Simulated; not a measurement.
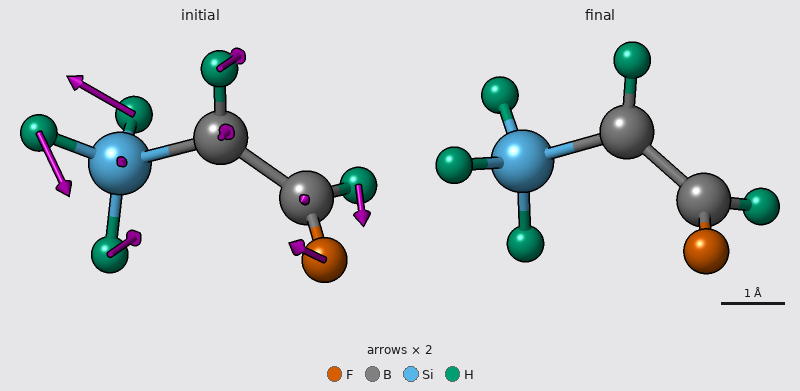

The structure of B2SiH5F before (left) and after (right) a relaxation, at one scale. The purple arrows give the displacements, 2 times their true length.

Style: ball-and-stick. Shown at a tilt.

The start comes from PBE-D4/def2-SVP.

These are results of RKS PBE0-D4/def2-TZVP, not measurements.

Input
```yaml
crystal:
  periodic: [false, false, false]
  atoms:
    - {symbol: F, position_ang: [1.545647, 1.123357, -2.066545]}
    - {symbol: B, position_ang: [0.518732, 0.353299, -1.693420]}
    - {symbol: B, position_ang: [-0.452586, 0.549510, -0.349988]}
    - {symbol: Si, position_ang: [-0.104612, -0.420686, 1.390659]}
    - {symbol: H, position_ang: [0.290959, -0.629455, -2.404834]}
    - {symbol: H, position_ang: [-1.524038, 1.129358, -0.412328]}
    - {symbol: H, position_ang: [-0.934643, -1.684303, 1.314346]}
    - {symbol: H, position_ang: [1.326946, -0.830292, 1.617044]}
    - {symbol: H, position_ang: [-0.577805, 0.362912, 2.587966]}
basis:
  gaussian: {orbitals: def2-TZVP}
hamiltonian: {xc: pbe0, dispersion: d4}
relax: {f_tol: 0.005, max_steps: 150}
```

Launched with:
```bash
dft run in.yaml --threads 2 --pin off --events-out ev --progress --plain --max-ram 4352MiB
```

Question: Summarise the run.

Answer: The largest moves after the best rigid fit, 0.66 Å, are those of H7 and H9. Largest moves by element: H 0.66 Å, F 0.42 Å, B 0.25 Å, Si 0.10 Å. Near-neighbour distances that change, for instance: Si4–H7 1.514 → 1.489 Å, B2–H5 1.234 → 1.210 Å, B3–H6 1.220 → 1.199 Å, B3–Si4 2.023 → 2.013 Å. Among the angles between lasting bonds that change: B3–Si4–H9 112.3° → 104.9°, B3–Si4–H7 105.2° → 112.1°, F1–B2–B3 127.2° → 124.3°. Among other motions, groups turn about B3–Si4 by about 35°. The energy falls by 3.15 kJ/mol in 29 accepted moves (34 points after the start). The largest force component goes from 0.42 to 0.0032 eV/Å. The line search rejected the trial steps at points 2, 6, 16, 22, 28 of the run, counted from 0.

Run time: the PBE0-D4/def2-TZVP relaxation behind this (9 atoms in its input) needed 1.8 min of wall time on 2 threads of Arm Neoverse V1. The host was shared with other jobs. The program was a development build.
